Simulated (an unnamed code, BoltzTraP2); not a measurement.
# Carriers in SnO2 (invented, CdI2 type)

Wanted: the gap, valleys, effective masses and constant-relaxation-time transport of SnO2 (invented, CdI2 type).

Program: the unnamed code. Level of theory: DFT LDA, scalar-relativistic, plane waves, PAW. Results are calculated unless marked as measured.

### Step 1. Starting point

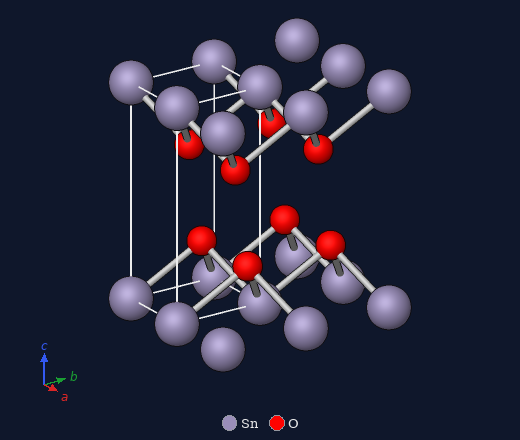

Start, viewed slightly off an axis; tin purple, oxygen red. 2×2×1 cells are drawn. Bonds to atoms that aren't drawn are left out. Some periodic images of atoms are drawn too.

### Step 2. A first look on a coarse mesh

A cheap first run: it tells metal from semiconductor and sets the mesh and the occupations of what follows.

input.yaml

```yaml
crystal:
  lattice:
    - [3.323401, 0.0, 0.0]
    - [-1.6617, 2.878149, 0.0]
    - [0.0, 0.0, 5.61355]
  atoms:
    - { symbol: Sn, position: [0.0, 0.0, 0.0] }
    - { symbol: O, position: [0.333333, 0.666667, 0.241696] }
    - { symbol: O, position: [0.666667, 0.333333, 0.758304] }
kpoints:
  mp_grid: { grid: [6, 6, 4] }
hamiltonian:
  xc: lda
scf:
  occupations: { method: gaussian, width: 0.1 }
output:
  forces: true
  stress: true
  eigenvalues: true
```

Started as:

```console
$ dft run input.yaml --threads 2 --pin off --max-ram 5120MiB --backend cpu --events-out ev --progress --plain --runs-dir out
```

Numbers of over 12 decimals in the logs are rounded to 6 here.

Output:

```text
Warning: the atoms were moved onto the symmetric positions of the space group found under crystal.symmetry.tolerance 1.0e-5 (fractional; no operation is sought that the atoms, as they stand in a round, miss by more than twice it, and no atom is moved by as much as it), and the run uses the moved positions. Before a round's move an operation carried an atom to 3.32e-6 Å from where it should land, the largest such dist [...]
Engine: dft, aarch64-unknown-linux-gnu
Pseudopotentials: kind: paw
Pseudopotential: Sn, paw, valence charge 14, recommended cutoff 420 eV (normal), Sn.paw
Pseudopotential: O, paw, valence charge 6, recommended cutoff 420 eV (normal), O.paw
Functional definition: SPW92
  exchange = slater_x
  correlation = pw_c
Crystal: 3 atoms, lattice volume = 53.695 Å³
Basis set: ecut = 420 eV, 1051 PW (Γ)
Bands: 17, of which v1, the nominal top of the filled ones, is band 13 counted from 1 (12 counted from 0)
Symmetry: 12 space group operations
Space group: P-3m1 (ITA 164), of the structure as read, at distance tolerance 3.8e-5 Å
k-points: 24 of 144
Non-local potential: Sn, projectors of the file, l = 0: 2, l = 1: 2, l = 2: 2, l = 3: 2
Non-local potential: O, projectors of the file, l = 0: 2, l = 1: 2, l = 2: 1
PAW form: soft (Blöchl's): semilocal exchange-correlation on the pseudo side does not see the compensation charge
PAW frozen core: Sn, regenerated for the run's functional, and the local potential with it (the file was generated under x = pbe(κ = 0.804, μ = 0.219515), c = pbe(β = 0.066725))
PAW frozen core: O, regenerated for the run's functional, and the local potential with it (the file was generated under x = pbe(κ = 0.804, μ = 0.219515), c = pbe(β = 0.066725))
PAW one-centre angular grid: Sn, 590 points (default); XC on 64 Gauss nodes
PAW one-centre angular grid: O, 110 points (default); XC on 64 Gauss nodes
Initial density: superposition of atomic densities (neutral atoms: chi_scale 0, normalization atom), corrected by the library's trained network
Initial wavefunctions: pseudopotential atomic-orbital guess
Functional: x = slater, c = lda
SCF iter   1: F=—  HF=-6987.382209 eV  |F-HF|=—  |Δ(HF+E_count)|=         —  Δρ=1.70e-2  dr2=1.57e-1  ethr=1.77e-3  ⟨swp⟩=5.5  Hψ=2186  notcnv=0
preconditioner: auto → none  [insulator: Δε(μ)=1.222 eV  Ē_g=17.065 eV  σ=0.100 eV  W_gap=1.00  n_scr=10 (ndim 8)  ℏωp=25.8 eV  f_vac=0.202  D(μ)=0.00/eV (n_scr^D=0)  ε∞_Penn≈3.3]
SCF iter   2: F=—  HF=-6987.375596 eV  |F-HF|=—  |Δ(HF+E_count)|=   6.61e-3  Δρ=1.55e-2  dr2=1.34e-1  ethr=6.05e-4  ⟨swp⟩=2.0  Hψ=876  notcnv=0
SCF iter   3: F=—  HF=-6987.344680 eV  |F-HF|=—  |Δ(HF+E_count)|=   3.09e-2  Δρ=2.52e-3  dr2=2.32e-3  ethr=5.17e-4  ⟨swp⟩=2.0  Hψ=600  notcnv=0
SCF iter   4: F=—  HF=-6987.344096 eV  |F-HF|=—  |Δ(HF+E_count)|=   5.84e-4  Δρ=4.32e-4  dr2=5.84e-5  ethr=8.92e-6  ⟨swp⟩=2.6  Hψ=934  notcnv=0
SCF iter   5: F=—  HF=-6987.344086 eV  |F-HF|=—  |Δ(HF+E_count)|=   1.05e-5  Δρ=8.81e-5  dr2=2.49e-6  ethr=2.24e-7  ⟨swp⟩=3.0  Hψ=772  notcnv=0
SCF iter   6: F=—  HF=-6987.344086 eV  |F-HF|=—  |Δ(HF+E_count)|=   3.94e-7  Δρ=2.36e-5  dr2=1.45e-7  ethr=9.58e-9  ⟨swp⟩=2.4  Hψ=608  notcnv=0
SCF iter   7: F=-6987.344086 eV  HF=-6987.344086 eV  |F-HF|=1.69e-9  |Δ(HF+E_count)|=   6.81e-8  Δρ=3.02e-6  dr2=2.10e-9  ethr=3.85e-10  ⟨swp⟩=5.0  Hψ=1704  notcnv=0
SCF 1 converged in 7 iterations: F = -6987.344086 eV  dr2 = 2.10e-9
  greatest PAW one-centre occupation: 0.995 electrons in one spin orbital (limit 2), on the Sn atom at site 0 (counted from 0), in its partial waves of l = 2
SCF converged after 7 iterations
Free energy (F): -6987.344086 eV
Harris-Foulkes:  -6987.344086 eV  (|F-HF|=1.69e-9)
Internal energy: -6987.344086 eV  (E = F + TS)
E sigma→0 (E₀):  -6987.344086 eV
Fermi energy:    3.559233 eV
--- Per-component energies (eV) ---
  E_band       = -203.563300
  E_kinetic    = 521.410385
  E_local      = -2117.258615  (includes V_loc(G=0)·N_el)
  E_nonlocal   = 72.658404
  E_hartree    = 1015.659132
  E_xc         = -516.980226
  E_vxc        = -276.590496  (∫ρ·V_xc dr)
  E_paw        = -4292.437534  (= ΣΔE_a)
  E_vpaw       = -435.103906  (= ΣTr[D̂ρ^β])
  E_aug_tail   = 0.004632  (compensation charges beyond the density's cutoff)
  E_ewald      = -1671.019006
  E_core_change = 0.618741  (= ΣΔE_core)
  E_smearing   = -0.000000  (= −TS)
  E_closure    = -0.000000  (closes the sum)
  Σ components = -6987.344086   (vs F -6987.344086, Δ=0.00e0)
--- Forces (eV/Å), atoms counted from 1 ---
  atom   1  Sn    -0.00000000     0.00000000     0.00000000
  atom   2  O      0.00000000     0.00000000    -3.94837609
  atom   3  O     -0.00000000    -0.00000000     3.94837609
  max |Σ_I F_I| component: 9.25e-18 eV/Å
--- Stress (GPa, compression-positive) ---
      -20.945382      -0.000000       0.000000
        0.000000     -20.945382       0.000000
        0.000000       0.000000     -33.221743
  P = ⅓ Tr σ = -25.0375 GPa (-250.375 kbar)
--- Band table (eV; the first three rows and the last of 24) ---
  k-point 0: bands = [... 9 lower, 2.6224, 2.8221, 2.8221, 2.8302, 4.2087, 7.9797, 12.7738, 12.7738]
  k-point 1: bands = [... 9 lower, 2.6046, 2.6046, 2.8411, 2.8411, 4.6854, 7.8026, 12.7588, 12.7588]
  k-point 2: bands = [... 9 lower, 2.5896, 2.5896, 2.8584, 2.8584, 5.0822, 7.5977, 12.7439, 12.7439]
  k-point 23: bands = [... 9 lower, 0.2723, 0.9300, 2.7543, 2.7543, 6.3454, 9.2019, 9.2019, 11.7794]
```

Wall time 0.64 s (2 threads of Arm Neoverse V2, shared host); peak memory 0.28 GiB; 1.1 s of CPU time.

Reading the cycles: dr2 is the Hartree energy of the density residual (eV), the measure of convergence; HF is the Harris–Foulkes estimate of the energy, which meets the free energy F at convergence.

A gap read on the k-mesh alone can miss the band edges.

Numbers from this step:

```
free energy                         : -6987.3441 eV
pressure                            : -25.04 GPa
energy per atom                     : -2329.1147 eV
volume per atom                     : 17.90 Å³
VBM k                               : 0.1667, 0.1667, 0
CBM k                               : 0, 0, 0
gap on the ground-state mesh        : 1.313 eV
direct gap on the ground-state mesh : 1.379 eV
```

Force by atom:

```csv
atom,x (eV/Å),y (eV/Å),z (eV/Å),size
Sn1,0.00,0.00,0.00,0.00
O2,0.00,0.00,-3.95,3.95
O3,0.00,0.00,3.95,3.95
```

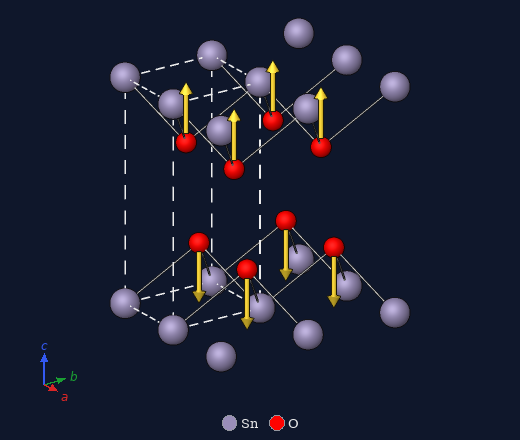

Force as arrows, the longest 3.95 eV/Å. Bonds to atoms that aren't drawn are left out. 2×2×1 cells are drawn. Some periodic images of atoms are drawn too.

The cell starts stretched (-25.0 GPa), and the mesh shows a gap of 1.31 eV.

### Step 3. Rough relaxation

The start is far from rest, so a rough relaxation on the coarse mesh comes first.

Changes to input.yaml since step 2:

```diff
@@ -10,3 +10,3 @@
 kpoints:
-  mp_grid: { grid: [6, 6, 4] }
+  mp_grid: { grid: [9, 9, 4] }
 hamiltonian:
@@ -19 +19,6 @@
   eigenvalues: true
+relax:
+  adjacent_minimum: "off"
+  f_tol: 0.05
+  max_steps: 80
+  cell: { stress_tol: 0.5 }
```

Output:

```text
[...]
Crystal: 3 atoms, lattice volume = 53.695 Å³
Basis set: ecut = 420 eV, 1051 PW (Γ)
Bands: 17, of which v1, the nominal top of the filled ones, is band 13 counted from 1 (12 counted from 0)
Symmetry: 12 space group operations
[...]
k-points: 43 of 324
[...]
SCF iter   1: F=—  HF=-6987.383289 eV  |F-HF|=—  |Δ(HF+E_count)|=         —  Δρ=1.71e-2  dr2=1.58e-1  ethr=1.77e-3  ⟨swp⟩=5.6  Hψ=3914  notcnv=0
[...]
SCF iter   7: F=-6987.345036 eV  HF=-6987.345036 eV  |F-HF|=2.14e-9  |Δ(HF+E_count)|=   6.99e-8  Δρ=3.29e-6  dr2=2.63e-9  ethr=3.85e-10  ⟨swp⟩=5.0  Hψ=3040  notcnv=0
SCF 1 converged in 7 iterations: F = -6987.345036 eV  dr2 = 2.63e-9
[...]
relax step   1: F+E_penalty+E_count = -6987.34503587 eV  Δ(F+E_penalty+E_count) = +0.000e0 eV  max|allowed force component| = 3.948e0 eV/Å  Δτ_max = 0.0000 Å  P = -25.037 GPa  Ω = 53.695 Å³  (7 SCF iters, dr2 threshold 1.00e-7 eV, accepted)
Crystal: 3 atoms, lattice volume = 49.732 Å³
Basis set: ecut = 420 eV, 991 PW (Γ)
[...]
iter 1 solved again at ethr=1.78e-3 eV; its pass at ethr=3.10e-3 eV (dr2=4.63e-1 eV) is discarded
[...]
SCF iter   6: F=-6989.078231 eV  HF=-6989.078231 eV  |F-HF|=4.74e-8  |Δ(HF+E_count)|=   4.22e-6  Δρ=2.30e-5  dr2=1.48e-7  ethr=1.15e-9  ⟨swp⟩=4.7  Hψ=3945  notcnv=0
SCF 2 converged in 6 iterations: F = -6989.078231 eV  dr2 = 1.48e-7
[...]
relax step   2: F+E_penalty+E_count = -6989.07823093 eV  Δ(F+E_penalty+E_count) = -1.733e0 eV  max|allowed force component| = 1.980e0 eV/Å  Δτ_max = 0.1949 Å  P = -15.459 GPa  Ω = 49.732 Å³  energy of the carried Pulay correction = +1.742e-2 eV  (6 SCF iters, dr2 threshold 3.00e-7 eV, accepted)
Crystal: 3 atoms, lattice volume = 44.463 Å³
Basis set: ecut = 420 eV, 893 PW (Γ)
[...]
SCF iter   6: F=-6989.372983 eV  HF=-6989.372983 eV  |F-HF|=1.48e-9  |Δ(HF+E_count)|=   1.52e-6  Δρ=1.96e-5  dr2=3.90e-8  ethr=1.15e-9  ⟨swp⟩=7.7  Hψ=3766  notcnv=0
SCF 3 converged in 6 iterations: F = -6989.372983 eV  dr2 = 3.90e-8
[...]
relax step   3: F+E_penalty+E_count = -6989.37298316 eV  Δ(F+E_penalty+E_count) = -2.948e-1 eV  max|allowed force component| = 1.173e0 eV/Å  Δτ_max = 0.1576 Å  P = +13.490 GPa  Ω = 44.463 Å³  energy of the carried Pulay correction = +4.277e-2 eV  (6 SCF iters, dr2 threshold 3.00e-7 eV, accepted)
[... from here on, the SCF cycles and remarks between the steps are left out ...]
relax step   4: F+E_penalty+E_count = -6989.50014999 eV  Δ(F+E_penalty+E_count) = -1.272e-1 eV  max|allowed force component| = 2.059e-1 eV/Å  Δτ_max = 0.0412 Å  P = -2.072 GPa  Ω = 47.177 Å³  energy of the carried Pulay correction = +2.938e-2 eV  (6 SCF iters, dr2 threshold 3.00e-7 eV, accepted)
relax step   5: F+E_penalty+E_count = -6989.50709135 eV  Δ(F+E_penalty+E_count) = -6.941e-3 eV  max|allowed force component| = 2.482e-3 eV/Å  Δτ_max = 0.0058 Å  P = -0.069 GPa  Ω = 46.679 Å³  energy of the carried Pulay correction = +3.178e-2 eV  (5 SCF iters, dr2 threshold 3.00e-7 eV, accepted)
relax step   6: F+E_penalty+E_count = -6989.48661840 eV  Δ(F+E_penalty+E_count) = +2.047e-2 eV  max|allowed force component| = 1.258e-3 eV/Å  Δτ_max = 0.0000 Å  P = -0.607 GPa  Ω = 46.679 Å³  stress off target by 8.51e-1 GPa  SCF on the basis re-selected at this cell (its energy is not comparable with the rows above)  (6 SCF iters)
relax step   7: F+E_penalty+E_count = -6989.48902847 eV  Δ(F+E_penalty+E_count) = -2.410e-3 eV  max|allowed force component| = 1.565e-2 eV/Å  Δτ_max = 0.0039 Å  P = -0.383 GPa  Ω = 46.444 Å³  energy of the carried Pulay correction = +1.335e-3 eV  (4 SCF iters, dr2 threshold 3.00e-7 eV, accepted)
relax step   8: F+E_penalty+E_count = -6989.51284843 eV  Δ(F+E_penalty+E_count) = -2.382e-2 eV  max|allowed force component| = 1.053e-1 eV/Å  Δτ_max = 0.0559 Å  P = +0.956 GPa  Ω = 43.784 Å³  energy of the carried Pulay correction = +1.564e-2 eV  (6 SCF iters, dr2 threshold 3.00e-7 eV, accepted)
relax step   9: F+E_penalty+E_count = -6989.53171373 eV  Δ(F+E_penalty+E_count) = -1.887e-2 eV  max|allowed force component| = 1.686e-1 eV/Å  Δτ_max = 0.0571 Å  P = +1.426 GPa  Ω = 41.458 Å³  energy of the carried Pulay correction = +2.687e-2 eV  (6 SCF iters, dr2 threshold 3.00e-7 eV, accepted)
relax step  10: F+E_penalty+E_count = -6989.54472952 eV  Δ(F+E_penalty+E_count) = -1.302e-2 eV  max|allowed force component| = 1.110e-1 eV/Å  Δτ_max = 0.0737 Å  P = +1.617 GPa  Ω = 39.062 Å³  energy of the carried Pulay correction = +3.714e-2 eV  (6 SCF iters, dr2 threshold 3.00e-7 eV, accepted)
relax step  11: F+E_penalty+E_count = -6989.54130406 eV  Δ(F+E_penalty+E_count) = +3.425e-3 eV  max|allowed force component| = 4.010e-2 eV/Å  Δτ_max = 0.0255 Å  P = -0.248 GPa  Ω = 40.390 Å³  energy of the carried Pulay correction = +3.164e-2 eV  (5 SCF iters, dr2 threshold 3.00e-7 eV, accepted)
relax step  12: F+E_penalty+E_count = -6989.52576190 eV  Δ(F+E_penalty+E_count) = +1.554e-2 eV  max|allowed force component| = 3.943e-2 eV/Å  Δτ_max = 0.0000 Å  P = -0.464 GPa  Ω = 40.390 Å³  stress off target by 1.02e0 GPa  SCF on the basis re-selected at this cell (its energy is not comparable with the rows above)  (6 SCF iters)
relax step  13: F+E_penalty+E_count = -6989.53522577 eV  Δ(F+E_penalty+E_count) = -9.464e-3 eV  max|allowed force component| = 1.804e-3 eV/Å  Δτ_max = 0.0298 Å  P = +0.113 GPa  Ω = 39.266 Å³  energy of the carried Pulay correction = +7.182e-3 eV  (5 SCF iters, dr2 threshold 3.00e-7 eV, accepted)
[...]
SCF iter   5: F=-6989.529417 eV  HF=-6989.529417 eV  |F-HF|=5.64e-11  |Δ(HF+E_count)|=   1.00e-9  Δρ=1.59e-6  dr2=2.41e-10  ethr=1.15e-11  ⟨swp⟩=4.6  Hψ=2504  notcnv=0
SCF 14 converged in 5 iterations: F = -6989.529417 eV  dr2 = 2.41e-10
relax step  14: F+E_penalty+E_count = -6989.52941674 eV  Δ(F+E_penalty+E_count) = +5.809e-3 eV  max|allowed force component| = 2.885e-3 eV/Å  Δτ_max = 0.0000 Å  P = +0.004 GPa  Ω = 39.266 Å³  stress off target by 1.20e-1 GPa  SCF on the basis re-selected at this cell (its energy is not comparable with the rows above)  (5 SCF iters)
[...]
SCF converged after 5 iterations
Free energy (F): -6989.529417 eV
[...]
Internal energy: -6989.529417 eV  (E = F + TS)
E sigma→0 (E₀):  -6989.529417 eV
Fermi energy:    8.199918 eV
[...]
--- Forces (eV/Å), atoms counted from 1 ---
  atom   1  Sn     0.00000000    -0.00000000     0.00000000
  atom   2  O     -0.00000000    -0.00000000     0.00288485
  atom   3  O      0.00000000     0.00000000    -0.00288485
  max |Σ_I F_I| component: 3.70e-17 eV/Å
--- Stress (GPa, compression-positive) ---
        0.065499      -0.000000       0.000000
       -0.000000       0.065499      -0.000000
        0.000000      -0.000000      -0.119673
  P = ⅓ Tr σ = 0.0038 GPa (0.038 kbar)
--- Band table (eV; the first three rows and the last of 43) ---
  k-point 0: bands = [... 9 lower, 5.7605, 6.2164, 6.2164, 7.1239, 9.1864, 13.0514, 18.5498, 18.5498]
  k-point 1: bands = [... 9 lower, 5.7240, 6.2676, 6.2676, 6.2743, 10.0620, 12.9800, 18.5104, 18.5104]
  k-point 2: bands = [... 9 lower, 5.6922, 5.6922, 6.3124, 6.3124, 10.8066, 12.7977, 18.4729, 18.4729]
  k-point 42: bands = [... 9 lower, 3.0528, 3.9972, 7.1512, 7.1512, 13.6708, 16.0878, 17.6959, 17.6959]
--- Relaxed structure (11 steps of the walk, 11 accepted, 3 SCFs on fresh bases) ---
  F+E_penalty+E_count = -6989.52941674 eV   max|allowed force component| = 2.885e-3 eV/Å   (the final SCF, on the basis selected at the relaxed cell)
  cell:  # Å, volume = 39.2662 Å³
    - [3.175014, -2.7578610849382685e-7, 3.68847061929736e-17]
    - [-1.587507, 2.749643, 4.010883268589131e-18]
    - [6.230189496162099e-17, 4.379284541845978e-17, 4.497771]
  atoms:
    - { symbol: Sn, position: [0, 0, 0] }
    - { symbol: O, position: [0.333333, 0.666667, 0.219911] }
    - { symbol: O, position: [0.666667, 0.333333, 0.780089] }
```

It took 13 s on 2 threads; peak memory 0.34 GiB; 24 s of CPU time.

Step by step:

```csv
step,energy less that of the first step (eV),largest force component (eV/Å),pressure (GPa),volume (Å³)
1,0.0000,3.9476,-25.04,53.69
2,-1.7332,1.9797,-15.46,49.73
3,-2.0279,1.1732,13.49,44.46
4,-2.1551,0.2059,-2.07,47.18
5,-2.1621,0.0025,-0.07,46.68
6*,-2.1416,0.0013,-0.61,46.68
7,-2.1440,0.0157,-0.38,46.44
8,-2.1678,0.1053,0.96,43.78
9,-2.1867,0.1686,1.43,41.46
10,-2.1997,0.1110,1.62,39.06
11,-2.1963,0.0401,-0.25,40.39
12*,-2.1807,0.0394,-0.46,40.39
13,-2.1902,0.0018,0.11,39.27
14*,-2.1844,0.0029,0.00,39.27
```

Relaxation steps marked * repeat the geometry before them on a plane-wave basis chosen anew for their cell, so energy and pressure can jump there.

The run keeps the 12 symmetry operations that it works with, so distortions that break them were not tested.

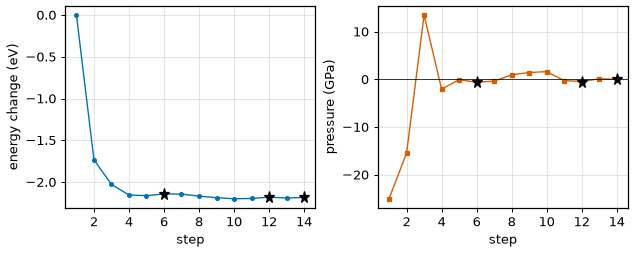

Energy and pressure along the relaxation. Stars mark steps on a basis chosen anew.

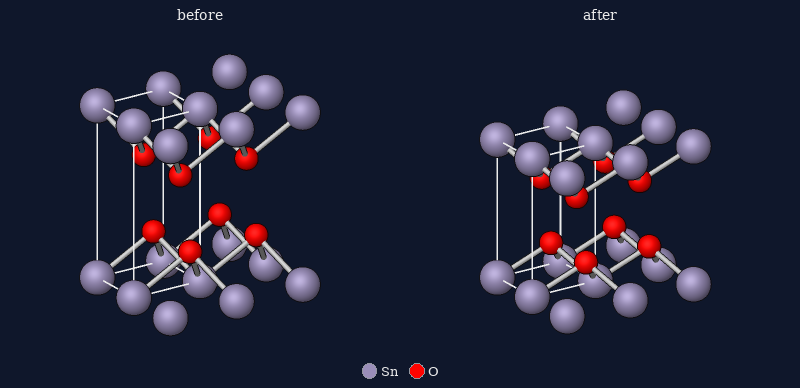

The structure before and after the relaxation, drawn at the same scale. Bonds to atoms that aren't drawn are left out.

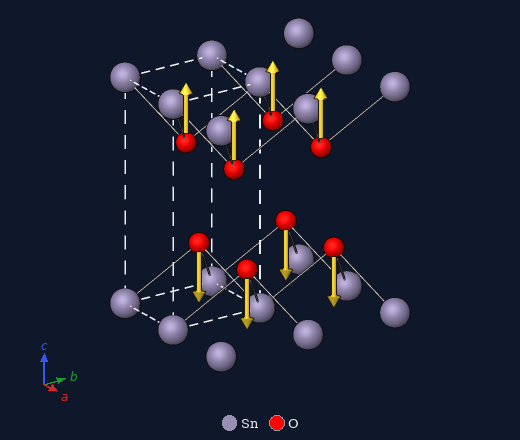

Displacements in the relaxation, exaggerated, measured against the changing cell; the longest in the cell stands for 0.10 Å. Bonds to atoms that aren't drawn are left out. 2×2×1 cells are drawn. Some periodic images of atoms are drawn too.

```csv
cell as run,before,after,change
a (Å),3.323,3.175,-4.5 %
b (Å),3.323,3.175,-4.5 %
c (Å),5.614,4.498,-19.9 %
volume (Å³/atom),17.90,13.09,-26.9 %
```

The atoms that moved most (Å, as changes of fractional coordinates times the final cell):

```csv
atom,dx,dy,dz,length
O2,0.000,0.000,-0.098,0.098
O3,0.000,0.000,0.098,0.098
```

Final coordinates:

```xyz
3
Lattice="3.1750 0.0000 0.0000 -1.5875 2.7496 0.0000 0.0000 0.0000 4.4978" Properties=species:S:1:pos:R:3 pbc="T T T"
Sn    0.0000    0.0000    0.0000
O     0.0000    1.8331    0.9891
O     1.5875    0.9165    3.5087
```

This step gave:

```
free energy                         : -6989.5294 eV
pressure                            : 0.003775 GPa
energy per atom                     : -2329.8431 eV
volume per atom                     : 13.09 Å³
VBM k                               : 0.1111, 0.1111, 0
gap on the ground-state mesh        : 1.982 eV
direct gap on the ground-state mesh : 2.063 eV
```

The relaxation ends with a largest force component of 0.0029 eV/Å and a pressure of 0.00 GPa.

(Continued in part 2 of 3.)

[Launcher and loader lines and one remark on files are left out of these logs.]

[Logs are printed without paths, hosts, clocks, repeated set-up lines and the standing remarks that a program may print on its own settings, such as how far it seeks lower states.]

[Hosts, paths, dates, database ids (printed as entryN), source tags and the programs' standing remarks are cut or masked in the printed files.]
